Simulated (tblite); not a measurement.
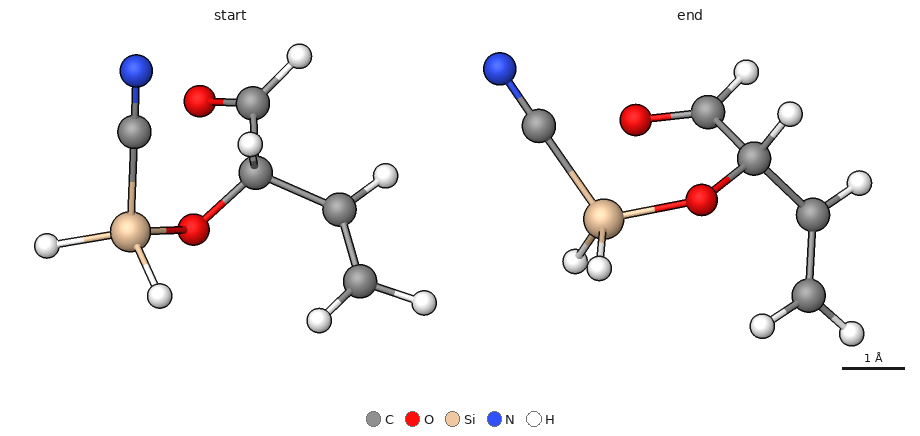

The structure of C$_{5}$H$_{7}$NO$_{2}$Si before (left) and after (right) a relaxation, at one scale.

A ball-and-stick model, seen at a tilt.

Level of theory: GFN2-xTB geometry optimisation, gas phase (tblite 0.8.0). 

Summarise the run.

Answer. An O atom moves most after the best rigid fit: 1.85 Å. Largest moves by element: O 1.85 Å, N 1.75 Å, H 1.40 Å, C 1.01 Å, Si 0.32 Å. Near-neighbour distances that change, for instance: O–Si 3.860 → 2.609 Å, O–Si 1.725 → 1.629 Å, C–O 1.238 → 1.196 Å, C–Si 1.835 → 1.872 Å. Bond angles that change, for instance: C–O–Si 107.9° → 131.4°, O–Si–H 107.6° → 95.8°, O–Si–H 107.0° → 117.2°. Among other motions, groups turn about C–O by about 130°, O–Si by about 95°, C–C by about 50°. After 178 geometry steps the energy has fallen by 22.0 kcal/mol.

Run time: the GFN2-xTB geometry optimisation behind this (16 atoms in its input) took 2.3 s on one thread of Arm Neoverse N1, with a peak memory of 0.18 GiB. The host was shared with other jobs, which can slow a run.
